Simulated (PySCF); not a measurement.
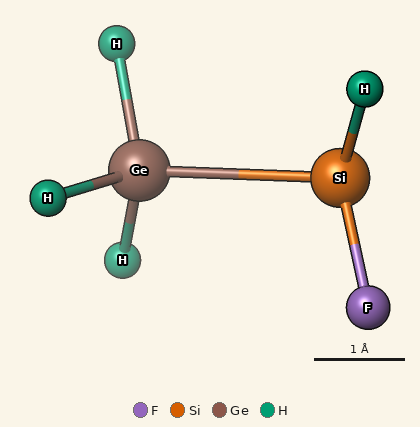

**Figure 1.** The structure (ball-and-stick view, seen at a tilt). Sticks mark near contacts. Bond lengths as drawn: F–Si 1.61 Å, Ge–H 1.54 Å, Ge–Si 2.39 Å and H–Si 1.49 Å.

# Run report: GeSiH4F, single-point calculation

GeSiH4F, multiplicity 2, SMILES F[SiH][GeH3], computed with XLYP/cc-pV(D+d)Z, UKS, dispersion D4 (PySCF 2.14.0).

The geometry comes from this level: PBE0-D4/def2-TZVP.

The input (run.py):
```python
from pyscf import gto, dft

mol = gto.Mole()
mol.atom = [
    ('F', (-0.828200, -1.797600, 1.409500)),
    ('Si', (-0.880400, -1.140500, -0.059400)),
    ('Ge', (0.333800, 0.913400, -0.081600)),
    ('H', (-0.325400, -2.158700, -1.001700)),
    ('H', (0.289700, 1.465200, -1.516000)),
    ('H', (-0.331000, 1.924700, 0.863100)),
    ('H', (1.802700, 0.725500, 0.340400)),
]
mol.charge = 0
mol.basis = 'cc-pv(d+d)z'
mol.verbose = 3
mol.max_memory = 1860
mol.spin = 1
mol.build()

ks = dft.UKS(mol)
ks.xc = 'xlyp'
ks.max_cycle = 100
ks.disp = 'd4'
ks.kernel()

e_tot = ks.e_tot
print('Final energy', e_tot)
```

Run on 1 thread of Arm Neoverse V2, 24 GiB of memory available, shared host.

Run as:
```bash
OMP_NUM_THREADS=1 python run.py
```

Output:
```
WARN: HOMO -0.166941887664932 >= LUMO -0.166941887664932

converged SCF energy = -2469.2370977121  <S^2> = 0.75159568  2S+1 = 2.001595
Final energy -2469.2370977121027
```

Summary:

- outcome: converged
- total energy: −2469.237098 hartree
- dispersion energy: −0.021370 hartree
- basis functions: 84
- ⟨S²⟩: 0.752
- dipole moment: 1.01 D
- wall time: 14 s
- peak memory: 0.42 GiB
